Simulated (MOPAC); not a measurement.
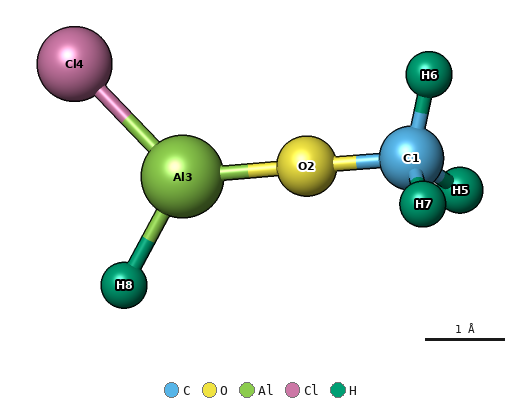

**Figure 1.** The structure as given in the input (ball-and-stick view, seen at a tilt; atoms are numbered from 1 in the order of the input). Sticks mark near contacts. Bond lengths as drawn: Al–Cl 2.01 Å, Al–H 1.59 Å, Al–O 1.65 Å, C–H 1.10 Å and C–O 1.39 Å.

**Frequency calculation of CH₄AlClO (part 1 of 2)**

- system: CH₄AlClO, SMILES C[O][AlH][Cl]
- method: PM7, closed shell, dispersion built in (MOPAC 23.2.5)

The geometry was optimised with PM7.

## The input (input.mop)
```
PM7 THERMO FORCE AUX(PRECISION=6) T=10M THREADS=1
PM7 frequencies

C      0.441966 1     1.525437 1     0.218418 1
O      0.183558 1     0.184413 1    -0.020230 1
Al    -0.110421 1    -1.409149 1    -0.308696 1
Cl    -1.754291 1    -2.503850 1     0.059804 1
H      0.602263 1     2.021870 1    -0.750235 1
H     -0.430839 1     1.949622 1     0.737622 1
H      1.344165 1     1.595688 1     0.844254 1
H      0.936252 1    -2.406913 1    -0.972620 1
```

Run as:
```bash
mopac input.mop
```

## Output
```
MOPAC v23.2.5
PM7 CALCULATION RESULTS

 *  PM7        - The PM7 Hamiltonian to be used
 *  FORCE      - FORCE CALCULATION SPECIFIED
 *  THREADS=1  - MULTI-THREADING NOT USED
 *  AUX        - OUTPUT AUXILIARY INFORMATION
 *  THERMO     - THERMODYNAMIC QUANTITIES TO BE CALCULATED
PM7 THERMO FORCE AUX(PRECISION=6) T=10M THREADS=1
 PM7 frequencies

   ATOM   CHEMICAL          X               Y               Z
  NUMBER   SYMBOL      (ANGSTROMS)     (ANGSTROMS)     (ANGSTROMS)

     1       C          0.44196600  *   1.52543700  *   0.21841800  *
     2       O          0.18355800  *   0.18441300  *  -0.02023000  *
     3      Al         -0.11042100  *  -1.40914900  *  -0.30869600  *
     4      Cl         -1.75429100  *  -2.50385000  *   0.05980400  *
     5       H          0.60226300  *   2.02187000  *  -0.75023500  *
     6       H         -0.43083900  *   1.94962200  *   0.73762200  *
     7       H          1.34416500  *   1.59568800  *   0.84425400  *
     8       H          0.93625200  *  -2.40691300  *  -0.97262000  *

          CARTESIAN COORDINATES

    NO.       ATOM           X           Y           Z

     1         C          0.4420      1.5254      0.2184
     2         O          0.1836      0.1844     -0.0202
     3        Al         -0.1104     -1.4091     -0.3087
     4        Cl         -1.7543     -2.5038      0.0598
     5         H          0.6023      2.0219     -0.7502
     6         H         -0.4308      1.9496      0.7376
     7         H          1.3442      1.5957      0.8443
     8         H          0.9363     -2.4069     -0.9726

           Empirical Formula: C H4 O Al Cl  =     8 atoms

      MOLECULAR POINT GROUP   :   Cs

      RHF CALCULATION, NO. OF DOUBLY OCCUPIED LEVELS = 12

          HEAT OF FORMATION =    -113.143545 KCALS/MOLE

          CARTESIAN COORDINATE DERIVATIVES

   NUMBER  ATOM         X            Y            Z

     1       C      0.002800     0.008508    -0.008358
     2       O     -0.009461     0.003609     0.000748
     3      Al     -0.014415     0.013035    -0.006392
     4      Cl     -0.013647     0.008119     0.000940
     5       H      0.022266    -0.004534     0.010404
     6       H      0.008992    -0.019354    -0.002402
     7       H     -0.001480     0.005626     0.005823
     8       H      0.004945    -0.015010    -0.000762

 DIPOLE           X         Y         Z       TOTAL
 POINT-CHG.    -3.302    -0.397     0.007     3.326
 HYBRID        -0.931    -0.165     0.001     0.945
 SUM           -4.233    -0.562     0.009     4.270

          GRADIENT NORM =   0.04826

          TIME FOR SCF CALCULATION =    0.01

          TIME FOR DERIVATIVES     =    0.00

          MOLECULAR WEIGHT =   94.48

          ROTATIONAL CONSTANTS IN CM(-1)

          A =    0.64276944   B =    0.06122162   C =    0.05651604

           PRINCIPAL MOMENTS OF INERTIA IN UNITS OF 10**(-40)*GRAM-CM**2

          A =       43.5502   B =      457.2364   C =      495.3064

          ORIENTATION OF MOLECULE IN FORCE CALCULATION

    NO.       ATOM         X         Y         Z

     1          C      -2.7580    0.5507   -0.0099
     2          O      -1.3716    0.5507   -0.0099
     3         Al       0.2742    0.5646   -0.0099
     4         Cl       1.5761   -0.9654    0.0171
     5          H      -3.1014    1.0027   -0.9524
     6          H      -3.0950   -0.4939    0.0706
     7          H      -3.1019    1.1422    0.8518
     8          H       1.1585    1.8872   -0.0326

    FIRST DERIVATIVES WILL BE USED IN THE CALCULATION OF SECOND DERIVATIVES

          ESTIMATED TIME TO COMPLETE CALCULATION =        0.75 SECONDS

    FOR POINT-GROUP Cs   THERE ARE   2 UNIQUE SYMMETRY FUNCTIONS.

 STEP:   1 TIME =     0.01 SECS, INTEGRAL =      0.01 TIME LEFT:    599.98
 STEP:   2 TIME =     0.01 SECS, INTEGRAL =      0.02 TIME LEFT:    599.96
 STEP:   3 TIME =     0.01 SECS, INTEGRAL =      0.03 TIME LEFT:    599.95
 STEP:   4 TIME =     0.01 SECS, INTEGRAL =      0.04 TIME LEFT:    599.94
 STEP:   5 TIME =     0.01 SECS, INTEGRAL =      0.05 TIME LEFT:    599.93
 STEP:   6 TIME =     0.01 SECS, INTEGRAL =      0.07 TIME LEFT:    599.92
 STEP:   7 TIME =     0.01 SECS, INTEGRAL =      0.08 TIME LEFT:    599.91
 STEP:   8 TIME =     0.01 SECS, INTEGRAL =      0.09 TIME LEFT:    599.89
 STEP:   9 TIME =     0.01 SECS, INTEGRAL =      0.10 TIME LEFT:    599.88
 STEP:  10 TIME =     0.01 SECS, INTEGRAL =      0.11 TIME LEFT:    599.87
 STEP:  11 TIME =     0.01 SECS, INTEGRAL =      0.12 TIME LEFT:    599.86
 STEP:  12 TIME =     0.02 SECS, INTEGRAL =      0.14 TIME LEFT:    599.84
 STEP:  13 TIME =     0.01 SECS, INTEGRAL =      0.15 TIME LEFT:    599.84
 STEP:  14 TIME =     0.01 SECS, INTEGRAL =      0.16 TIME LEFT:    599.83
 STEP:  15 TIME =     0.01 SECS, INTEGRAL =      0.16 TIME LEFT:    599.82
 STEP:  16 TIME =     0.01 SECS, INTEGRAL =      0.18 TIME LEFT:    599.81
 STEP:  17 TIME =     0.01 SECS, INTEGRAL =      0.18 TIME LEFT:    599.80
 STEP:  18 TIME =     0.01 SECS, INTEGRAL =      0.20 TIME LEFT:    599.79
 STEP:  19                       INTEGRAL =      0.20 TIME LEFT:    599.79
 STEP:  20                       INTEGRAL =      0.20 TIME LEFT:    599.79
 STEP:  21                       INTEGRAL =      0.20 TIME LEFT:    599.79
 STEP:  22 TIME =     0.01 SECS, INTEGRAL =      0.21 TIME LEFT:    599.78
 STEP:  23 TIME =     0.01 SECS, INTEGRAL =      0.22 TIME LEFT:    599.77
 STEP:  24 TIME =     0.01 SECS, INTEGRAL =      0.23 TIME LEFT:    599.75

(To convert to Hartree/Bohr^2, multiply by (10^(-21) x N x a0^2)/(4.184 x 627.51) =  0.0642)

           FORCE MATRIX IN MILLIDYNES/ANGSTROM

                  C  1       O  2      Al  3      Cl  4       H  5       H  6
 ------------------------------------------------------------------------------
     C    1  11.691305
     O    2   4.746556  13.227823
    Al    3   0.784431   6.324898  10.606377
    Cl    4   0.081867   0.717438   3.389555   4.042801
     H    5   3.358866   0.770657   0.072688   0.007240   4.126573
     H    6   3.353174   0.771283   0.078984   0.009041   0.451141   4.124723
     H    7   3.358637   0.770487   0.072040   0.007271   0.452722   0.451184
     H    8   0.026242   0.235361   3.441149   0.254759   0.005127   0.005409

                  H  7       H  8
 ------------------------------
     H    7   4.126573
     H    8   0.005125   3.604238

          HEAT OF FORMATION =    -113.143545 KCALS/MOLE

          ZERO POINT ENERGY      30.431 KCAL/MOL

           NORMAL COORDINATE ANALYSIS (Total motion = 1 Angstrom)

   Root No.       1         2         3         4         5         6         7         8

                 1 A'      1 A"      2 A"      2 A'      3 A"      3 A'      4 A'      5 A'

                  66.7     197.4     254.0     284.0     437.5     490.0     608.7     855.7

           1   -0.0479    0.0000    0.0000   -0.0284    0.0000   -0.0181   -0.0993   -0.1767
           2    0.1203   -0.0010   -0.0003   -0.0499   -0.0001    0.0079    0.0021   -0.0027
           3   -0.0019   -0.0627   -0.0183    0.0006   -0.0093   -0.0001   -0.0000   -0.0000
           4   -0.0463   -0.0000    0.0000   -0.0257    0.0000   -0.0069   -0.0546   -0.0348
           5   -0.0348    0.0022    0.0002    0.1594    0.0014   -0.0536   -0.0091   -0.0019
           6    0.0006    0.1165    0.0134   -0.0029    0.0797    0.0010    0.0002    0.0000
           7   -0.0434    0.0000    0.0000   -0.0257    0.0000   -0.0196   -0.0088    0.1408
           8   -0.0783   -0.0002    0.0004   -0.0375   -0.0014    0.0399    0.1295   -0.0291
           9    0.0013   -0.0083    0.0206    0.0008   -0.0816   -0.0008   -0.0023    0.0006
          10    0.0769   -0.0000   -0.0000    0.0386   -0.0000    0.0075    0.0784   -0.0197
          11    0.0223   -0.0002   -0.0003   -0.0134    0.0002    0.0001   -0.1025    0.0235
          12   -0.0004   -0.0061   -0.0152    0.0003    0.0154   -0.0000    0.0018   -0.0004
          13    0.0061    0.1273    0.0420   -0.1107    0.0728    0.0110   -0.0945   -0.1809
          14    0.1591    0.0368   -0.2494   -0.0988    0.0120    0.0236    0.0102    0.0035
          15   -0.0061   -0.0926   -0.1657    0.0079   -0.0312   -0.0028    0.0049    0.0159
          16   -0.1605    0.0000   -0.0001    0.1322   -0.0000   -0.0720   -0.1013   -0.1528
          17    0.1570   -0.0025    0.0047   -0.1024   -0.0008    0.0261    0.0061    0.0004
          18   -0.0024   -0.1482    0.2657    0.0015   -0.0509   -0.0003   -0.0001   -0.0002
          19    0.0063   -0.1272   -0.0419   -0.1109   -0.0727    0.0110   -0.0945   -0.1809
          20    0.1595   -0.0397    0.2435   -0.0990   -0.0129    0.0238    0.0100    0.0028
          21    0.0008   -0.0913   -0.1744   -0.0049   -0.0308    0.0021   -0.0053   -0.0161
          22   -0.0888    0.0002   -0.0000    0.1653   -0.0000    0.6374   -0.1797    0.0978
          23   -0.0448   -0.0060    0.0011   -0.1602    0.0105   -0.3858    0.2333    0.0064
          24    0.0005   -0.3349    0.0620    0.0035    0.6029    0.0067   -0.0041    0.0001

   Root No.       9        10        11        12        13        14        15        16

                 4 A"      6 A'      5 A"      7 A'      8 A'      9 A'     10 A'      6 A"

                1102.2    1133.1    1304.9    1306.8    1372.2    1403.1    2505.1    2615.0

           1   -0.0001    0.0049    0.0001    0.0204    0.1227   -0.0129    0.0006    0.0001
           2   -0.0018    0.0659   -0.0006   -0.0541    0.0079    0.0066   -0.0003   -0.0008
           3   -0.0768   -0.0019   -0.0384    0.0008   -0.0003   -0.0003    0.0000   -0.0562
           4   -0.0001    0.0013    0.0000    0.0031   -0.0981    0.1050    0.0013    0.0000
           5    0.0006   -0.0348   -0.0000   -0.0005   -0.0000    0.0020    0.0001    0.0000
           6    0.0396    0.0005   -0.0047   -0.0000    0.0001    0.0000   -0.0000   -0.0020
           7   -0.0001   -0.0015    0.0000   -0.0022    0.0253   -0.0261   -0.0202    0.0000
           8    0.0000    0.0010   -0.0000    0.0003    0.0014   -0.0010   -0.0288   -0.0000
           9   -0.0006    0.0004   -0.0004    0.0002    0.0004    0.0004    0.0005   -0.0005
          10    0.0001   -0.0003   -0.0000   -0.0004    0.0008   -0.0007    0.0000   -0.0001
          11    0.0002   -0.0001   -0.0001    0.0003   -0.0006    0.0005   -0.0007   -0.0001
          12   -0.0006    0.0000    0.0005   -0.0001   -0.0003   -0.0003    0.0000    0.0003
          13   -0.3583   -0.2212    0.1362   -0.1330   -0.1908   -0.2357   -0.0007    0.1600
          14    0.0003   -0.0770    0.2267    0.3378   -0.1099   -0.0976    0.0011   -0.2108
          15    0.0926    0.0235    0.0509    0.2451    0.0436    0.0444   -0.0025    0.3698
          16   -0.0004    0.4087   -0.0000    0.0484   -0.2536   -0.2891   -0.0023   -0.0002
          17    0.0020   -0.0958    0.0074   -0.0321    0.1104    0.1034   -0.0035   -0.0007
          18    0.1335    0.0007    0.4183   -0.0009   -0.0028   -0.0026    0.0001   -0.0275
          19    0.3585   -0.2211   -0.1364   -0.1326   -0.1912   -0.2360   -0.0007   -0.1606
          20    0.0023   -0.0789   -0.2233    0.3294   -0.1125   -0.1002    0.0012    0.2246
          21    0.0926   -0.0216    0.0580   -0.2573   -0.0396   -0.0408    0.0025    0.3634
          22   -0.0003    0.0053    0.0001    0.0003    0.0259   -0.0275    0.5164    0.0001
          23    0.0003   -0.0024   -0.0001   -0.0015    0.0033   -0.0036    0.7999   -0.0001
          24    0.0084    0.0014   -0.0004    0.0007    0.0013    0.0013   -0.0140   -0.0024

   Root No.      17        18

                11 A'     12 A'

                2635.3    2714.9

           1    0.0034   -0.0204
           2   -0.0470   -0.0069
           3    0.0007   -0.0007
           4    0.0007   -0.0046
           5   -0.0014   -0.0006
           6   -0.0001    0.0002
           7    0.0001   -0.0001
           8    0.0001   -0.0002
           9   -0.0001    0.0013
          10   -0.0002    0.0002
          11   -0.0001    0.0000
          12    0.0001   -0.0008
          13   -0.0939    0.0941
          14    0.0969   -0.1292
          15   -0.2371    0.2440
          16    0.1400    0.1232
          17    0.3806    0.3622
          18   -0.0067   -0.0094
          19   -0.0938    0.0924
          20    0.1051   -0.1406
          21    0.2328   -0.2382
          22    0.0003    0.0020
          23   -0.0001    0.0028
          24   -0.0002    0.0044

           MASS-WEIGHTED COORDINATE ANALYSIS (NORMAL COORDINATES)

   Root No.       1         2         3         4         5         6         7         8

                 1 A'      1 A"      2 A"      2 A'      3 A"      3 A'      4 A'      5 A'

                  66.7     197.4     254.0     284.0     437.5     490.0     608.7     855.7

           1   -0.1844    0.0001    0.0001   -0.1179    0.0001   -0.0765   -0.2985   -0.5878
           2    0.4631   -0.0050   -0.0018   -0.2072   -0.0004    0.0332    0.0063   -0.0090
           3   -0.0074   -0.3222   -0.1185    0.0027   -0.0391   -0.0003   -0.0001   -0.0000
           4   -0.2055   -0.0000    0.0001   -0.1229    0.0000   -0.0335   -0.1895   -0.1335
           5   -0.1547    0.0127    0.0017    0.7631    0.0070   -0.2614   -0.0317   -0.0072
           6    0.0028    0.6904    0.0999   -0.0140    0.3887    0.0047    0.0005    0.0001
           7   -0.2506    0.0001    0.0001   -0.1596    0.0002   -0.1243   -0.0397    0.7020
           8   -0.4515   -0.0014    0.0036   -0.2332   -0.0091    0.2524    0.5836   -0.1449
           9    0.0073   -0.0638    0.2005    0.0050   -0.5169   -0.0048   -0.0102    0.0029
          10    0.5086   -0.0002   -0.0003    0.2751   -0.0002    0.0544    0.4047   -0.1129
          11    0.1473   -0.0016   -0.0032   -0.0953    0.0017    0.0005   -0.5296    0.1344
          12   -0.0026   -0.0534   -0.1691    0.0018    0.1114   -0.0000    0.0093   -0.0025
          13    0.0068    0.1893    0.0789   -0.1331    0.0890    0.0134   -0.0823   -0.1743
          14    0.1774    0.0547   -0.4682   -0.1187    0.0147    0.0289    0.0089    0.0033
          15   -0.0068   -0.1377   -0.3112    0.0095   -0.0382   -0.0035    0.0043    0.0153
          16   -0.1790    0.0001   -0.0001    0.1589   -0.0000   -0.0881   -0.0883   -0.1473
          17    0.1750   -0.0037    0.0089   -0.1231   -0.0010    0.0319    0.0053    0.0004
          18   -0.0026   -0.2204    0.4988    0.0019   -0.0623   -0.0004   -0.0001   -0.0002
          19    0.0071   -0.1893   -0.0787   -0.1333   -0.0890    0.0135   -0.0823   -0.1744
          20    0.1779   -0.0591    0.4572   -0.1191   -0.0158    0.0291    0.0087    0.0027
          21    0.0009   -0.1358   -0.3274   -0.0059   -0.0377    0.0026   -0.0046   -0.0155
          22   -0.0990    0.0002   -0.0000    0.1987   -0.0000    0.7796   -0.1565    0.0942
          23   -0.0500   -0.0089    0.0021   -0.1925    0.0129   -0.4719    0.2032    0.0062
          24    0.0006   -0.4982    0.1164    0.0043    0.7378    0.0082   -0.0036    0.0001

   Root No.       9        10        11        12        13        14        15        16

                 4 A"      6 A'      5 A"      7 A'      8 A'      9 A'     10 A'      6 A"

                1102.2    1133.1    1304.9    1306.8    1372.2    1403.1    2505.1    2615.0

           1   -0.0004    0.0283    0.0003    0.1075    0.5826   -0.0685    0.0020    0.0004
           2   -0.0099    0.3801   -0.0038   -0.2855    0.0373    0.0348   -0.0010   -0.0043
           3   -0.4263   -0.0108   -0.2281    0.0042   -0.0015   -0.0015    0.0000   -0.2880
           4   -0.0005    0.0087    0.0002    0.0188   -0.5377    0.6415    0.0054    0.0003
           5    0.0035   -0.2315   -0.0001   -0.0028   -0.0001    0.0120    0.0005    0.0003
           6    0.2533    0.0031   -0.0323   -0.0002    0.0003    0.0002   -0.0000   -0.0116
           7   -0.0006   -0.0126    0.0002   -0.0174    0.1803   -0.2070   -0.1077    0.0003
           8    0.0002    0.0083   -0.0002    0.0022    0.0099   -0.0082   -0.1537   -0.0002
           9   -0.0053    0.0031   -0.0038    0.0015    0.0025    0.0029    0.0027   -0.0036
          10    0.0012   -0.0033   -0.0005   -0.0040    0.0062   -0.0067    0.0000   -0.0005
          11    0.0019   -0.0014   -0.0007    0.0027   -0.0051    0.0042   -0.0046   -0.0008
          12   -0.0060    0.0004    0.0048   -0.0005   -0.0021   -0.0024    0.0001    0.0026
          13   -0.5758   -0.3693    0.2345   -0.2033   -0.2624   -0.3614   -0.0007    0.2376
          14    0.0005   -0.1286    0.3904    0.5165   -0.1511   -0.1497    0.0012   -0.3129
          15    0.1488    0.0392    0.0877    0.3748    0.0599    0.0680   -0.0026    0.5491
          16   -0.0006    0.6823   -0.0001    0.0741   -0.3487   -0.4432   -0.0024   -0.0002
          17    0.0033   -0.1600    0.0128   -0.0491    0.1519    0.1585   -0.0036   -0.0011
          18    0.2145    0.0012    0.7202   -0.0014   -0.0038   -0.0040    0.0001   -0.0409
          19    0.5761   -0.3692   -0.2348   -0.2028   -0.2630   -0.3619   -0.0007   -0.2384
          20    0.0037   -0.1317   -0.3845    0.5038   -0.1547   -0.1536    0.0013    0.3335
          21    0.1489   -0.0360    0.0998   -0.3935   -0.0544   -0.0626    0.0026    0.5396
          22   -0.0004    0.0088    0.0002    0.0004    0.0356   -0.0422    0.5326    0.0002
          23    0.0005   -0.0040   -0.0001   -0.0023    0.0045   -0.0056    0.8251   -0.0002
          24    0.0136    0.0023   -0.0007    0.0011    0.0017    0.0020   -0.0144   -0.0035

   Root No.      17        18

                11 A'     12 A'

                2635.3    2714.9

           1    0.0204   -0.1239
           2   -0.2783   -0.0418
           3    0.0043   -0.0045
           4    0.0047   -0.0325
           5   -0.0096   -0.0045
           6   -0.0004    0.0011
           7    0.0006   -0.0010
           8    0.0009   -0.0014
           9   -0.0005    0.0118
          10   -0.0018    0.0023
          11   -0.0009    0.0003
          12    0.0014   -0.0086
          13   -0.1612    0.1656
          14    0.1663   -0.2275
          15   -0.4070    0.4297
          16    0.2403    0.2170
          17    0.6532    0.6377
          18   -0.0114   -0.0166
          19   -0.1611    0.1628
          20    0.1804   -0.2475
          21    0.3995   -0.4195
          22    0.0005    0.0036
          23   -0.0002    0.0050
          24   -0.0003    0.0078

          DESCRIPTION OF VIBRATIONS

 VIBRATION          1    1A'         ATOM PAIR     ENERGY CONTRIBUTION    RADIAL
 FREQUENCY            66.69         C 1 -- O 2         +24.7% (766.3%)      0.1%
 TRANSITION DIPOLE   0.2130         C 1 -- H 5         +17.5% (644.3%)     26.7%
 TRAVEL (Ang.)       0.4278         C 1 -- H 7         +17.5% (644.1%)     36.2%
 REDUCED MASS        5.5241         C 1 -- H 6         +16.6% (627.7%)     89.2%
 EFFECTIVE MASS    586.4328
 FORCE CONSTANT      0.0145

 VIBRATION          2    1A"         ATOM PAIR     ENERGY CONTRIBUTION    RADIAL
 FREQUENCY           197.36         C 1 -- O 2         +34.2% (227.0%)      0.0%
 TRANSITION DIPOLE   0.4035         C 1 -- H 7         +17.1% (160.2%)     42.2%
 TRAVEL (Ang.)       0.2983         C 1 -- H 5         +17.0% (160.1%)     50.5%
 REDUCED MASS        3.8398         C 1 -- H 6         +16.4% (157.0%)      0.4%
 EFFECTIVE MASS     43.3217         O 2 -- Al3         +11.1% (129.6%)      0.0%
 FORCE CONSTANT      0.0881
```

Cost: the MOPAC run behind this (8 atoms in its input) needed 0.3 s on one thread of Intel Xeon Platinum 8259CL (Skylake/Cascade Lake). The host was shared with other jobs, which can slow a run.
